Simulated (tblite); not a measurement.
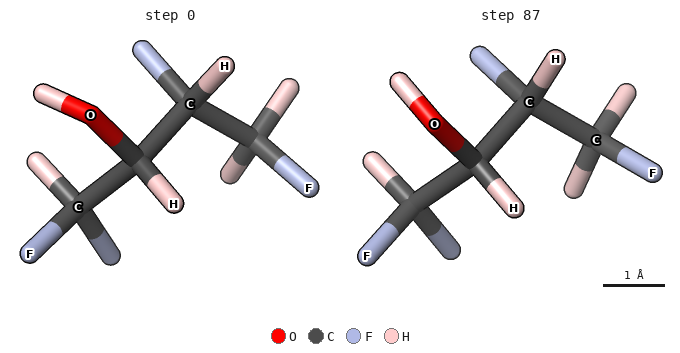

The structure of C4H6F4O before (left) and after (right) a relaxation, at one scale.

A stick model, seen at a tilt.

Method: GFN2-xTB geometry optimisation, gas phase (tblite). 

Question: Describe what moved and what it gained.

Answer: The energy falls by 41.5 kJ/mol in 87 geometry steps. The atom that moves furthest after the best rigid fit is an H atom (0.46 Å). By element the largest moves are H 0.46 Å, F 0.31 Å, O 0.24 Å, C 0.11 Å. Near-neighbour distances that change, for instance: C–C 1.477 → 1.542 Å, C–F 1.404 → 1.348 Å, C–H 1.135 → 1.096 Å, C–C 1.502 → 1.542 Å. Among the angles between lasting bonds that change: C–C–H 104.3° → 109.4°, C–C–F 113.4° → 108.7°, C–C–F 116.1° → 111.5°. Among other motions, groups turn about C–O by about 25°.

Run time: the GFN2-xTB geometry optimisation behind this (15 atoms in its input) needed 0.43 s of wall time on one thread of Intel Xeon Platinum 8488C, with a peak memory of 0.18 GiB. The host was shared with other jobs, which can slow a run.
